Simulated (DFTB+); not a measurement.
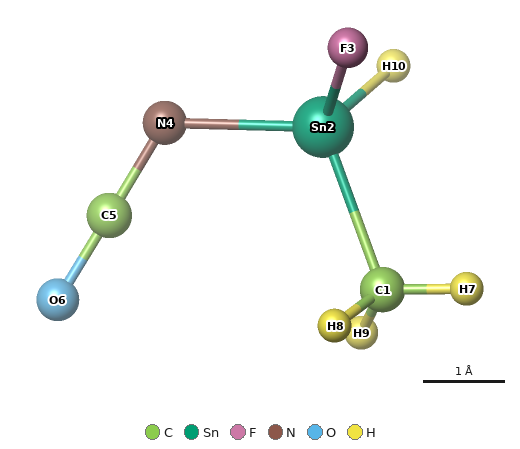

**Figure 1.** The input geometry (ball-and-stick view, seen at a tilt; atoms are numbered from 1 in the order of the input). Sticks mark near contacts. Bond lengths as drawn: C–H 1.06 to 1.10 Å, C–N 1.34 Å, C–O 1.23 Å, C–Sn 2.16 Å, F–Sn 1.93 Å, H–Sn 1.75 Å and N–Sn 2.01 Å.

# Run report: C2H4FNOSn, single-point calculation

The run: single-point calculation of C2H4FNOSn, SMILES [CH3][SnH]([F])[N]=C=O. Method and program: GFN1-xTB, R-SCC, dispersion built in, COSMO solvent cs2 (DFTB+ 25.1).

The geometry: force field.

Input (dftb_in.hsd):
```
Geometry {
  TypeNames {
    "C" "Sn" "F" "N" "O" "H"
  }
  TypesAndCoordinates [Angstrom] {
    1 0.360100 -1.379800 -0.441900
    2 0.783400 0.430700 0.659800
    3 0.916700 -0.012600 2.530200
    4 -0.635600 1.837200 0.409200
    1 -1.711200 1.549500 -0.334200
    5 -2.691100 1.308600 -1.028900
    6 1.145100 -2.082300 -0.315700
    6 -0.609900 -1.736600 -0.095000
    6 0.222000 -1.062000 -1.486900
    6 2.303600 1.096100 0.106200
  }
}
Hamiltonian = xTB {
  Method = "GFN1-xTB"
  Solvation = Cosmo {
    Solvent = fromName {
      "cs2"
    }
    RadiiScaling {
      C = 1.1
      Sn = 1.1
      F = 1.1
      N = 1.1
      O = 1.1
      H = 1.1
    }
    AngularGrid = 194
    FreeEnergyShift [kcal/mol] = 0.0
    Solver = DomainDecomposition {
      MaxMoment = 10
      Accuracy = 1e-08
    }
  }
}
Options {
  WriteResultsTag = Yes
}
ParserOptions {
  ParserVersion = 14
}
```

Run as:
```bash
dftb+ > output.log
```

What the program printed:
```
|  DFTB+ development version (commit: a23bfb2)

Reading input file 'dftb_in.hsd'
Parser version: 14

--------------------------------------------------------------------------------

Processed input in HSD format written to 'dftb_pin.hsd'

Starting initialization...
--------------------------------------------------------------------------------
OpenMP threads:              1
Chosen random seed:          10048243
Current stacksize:           unlimited
Mode:                        Static calculation
Self consistent charges:     Yes
SCC-tolerance:                 0.100000E-04
Max. scc iterations:                    100
Shell resolved Hubbard:      Yes
Spin polarisation:           No
Nr. of up electrons:            17.000000
Nr. of down electrons:          17.000000
Periodic boundaries:         No
Electronic solver:           Relatively robust
Mixer:                       Broyden mixer
Mixing parameter:                  0.200000
Nr. of chrg. vec. in memory:            100
Max. SCC-cycles:                        100
tblite library version:      0.3.0
-> parametrization:          GFN1-xTB
-> repulsion:                Yes
-> dispersion:               Yes
-> halogen bonding:          Yes
-> electrostatics:           Yes
   -> isotropic:             Yes
   -> anisotropic:           No
   -> third-order:           Yes
Electronic temperature:              0.950045E-03 H      0.258520E-01 eV
Initial charges:             Set automatically (system chrg:   0.000E+00)
Included shells:             C:  s, p
                            Sn:  s, p, d
                             F:  s, p
                             N:  s, p
                             O:  s, p
                             H:  s, s2
Solvation:                   conductor like screening model
Dielectric constant:           2.600000E+00
Free energy shift:             0.000000E+00 H      0.000000E+00 eV
Grid points:                   1.940000E+03 total           194 per atom
Solver:                      domain decomposition
SASA model:                  No
Solvated fields rescaled:    Yes
Extra options:
                             Mulliken analysis

--------------------------------------------------------------------------------

***  Geometry step: 0

 iSCC Total electronic   Diff electronic      SCC error
    1   -0.21577019E+02    0.00000000E+00    0.14314725E+01
    2   -0.21908529E+02   -0.21577019E+02    0.85411269E+00
    3   -0.21975185E+02   -0.33150933E+00    0.84161237E+00
    4   -0.21806899E+02   -0.66656837E-01    0.87683125E+00
    5   -0.22001901E+02    0.16828679E+00    0.16435463E+00
    6   -0.21969726E+02   -0.19500282E+00    0.45299176E+00
    7   -0.22006945E+02    0.32175789E-01    0.99580092E-01
    8   -0.22008364E+02   -0.37219603E-01    0.28650821E-01
    9   -0.22008450E+02   -0.14186944E-02    0.11398818E-01
   10   -0.22008474E+02   -0.85793759E-04    0.75877753E-02
   11   -0.22008480E+02   -0.24758932E-04    0.47189627E-02
   12   -0.22008482E+02   -0.51524352E-05    0.16102939E-02
   13   -0.22008483E+02   -0.26262453E-05    0.45562671E-03
   14   -0.22008483E+02   -0.34702799E-06    0.18603106E-03
   15   -0.22008483E+02   -0.22277888E-07    0.16994005E-04
   16   -0.22008483E+02   -0.55916693E-08    0.92787643E-05

Total Energy:                      -21.8869341275 H         -595.5738 eV
Extrapolated to 0K:                -21.8869341275 H         -595.5738 eV
Total Mermin free energy:          -21.8869341275 H         -595.5738 eV
Force related energy:              -21.8869341275 H         -595.5738 eV

Cavity information written to dftbp.cosmo

--------------------------------------------------------------------------------
--------------------------------------------------------------------------------
SCC                                    +       0.47 ( 98.3%)       0.48 ( 98.1%)
--------------------------------------------------------------------------------
Missing                                +       0.01 (  1.7%)       0.01 (  1.9%)
Total                                  =       0.48 (100.0%)       0.49 (100.0%)
--------------------------------------------------------------------------------
```

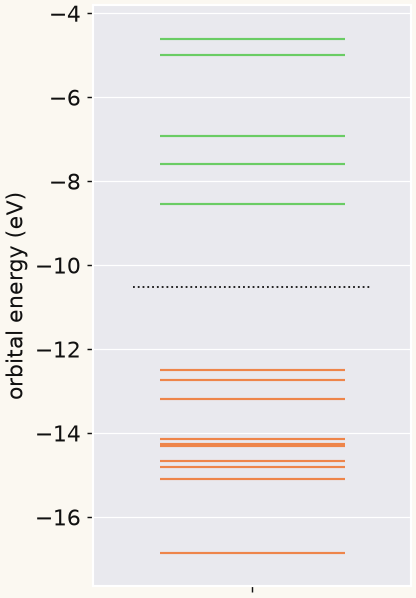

**Figure 2.** Orbital energies near the frontier; the dotted line parts filled from empty levels, and levels within 0.02 eV of each other stand side by side. Highest filled −12.50 eV, lowest empty −8.53 eV, 3.97 eV apart.

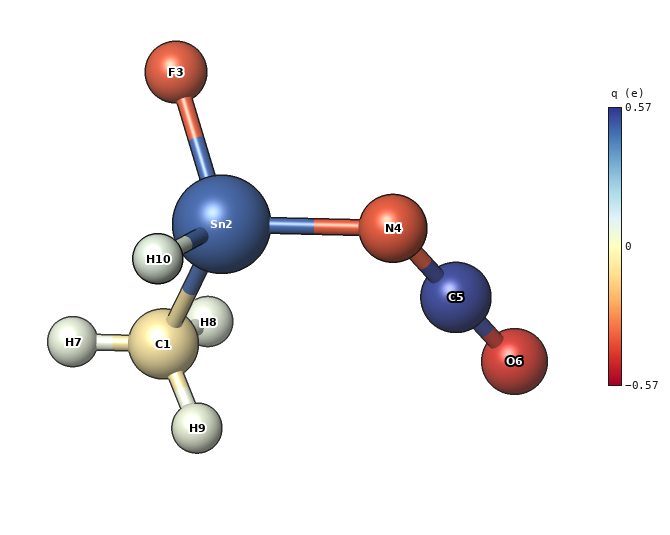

**Figure 3.** Mulliken charges, as the colour of each atom (ball-and-stick view, seen at an oblique angle; atoms are numbered from 1 in the order of the input). By element: C −0.09 to +0.55, Sn +0.48, F −0.38, N −0.38, O −0.45 and H +0.06 to +0.08 e.

Key numbers:

- outcome: converged
- total energy: −21.886934 hartree
- solvation energy: −0.015756 hartree
- basis functions: 37
- HOMO: −12.50 eV
- LUMO: −8.53 eV
- dipole moment: 6.33 D
- hardware: 1 thread of Intel Xeon @ 2.70GHz, 189 GiB of memory available, shared host
- wall time: 0.55 s
- peak memory: 0.07 GiB

Settings chosen away from the usual ones: angular_grid.
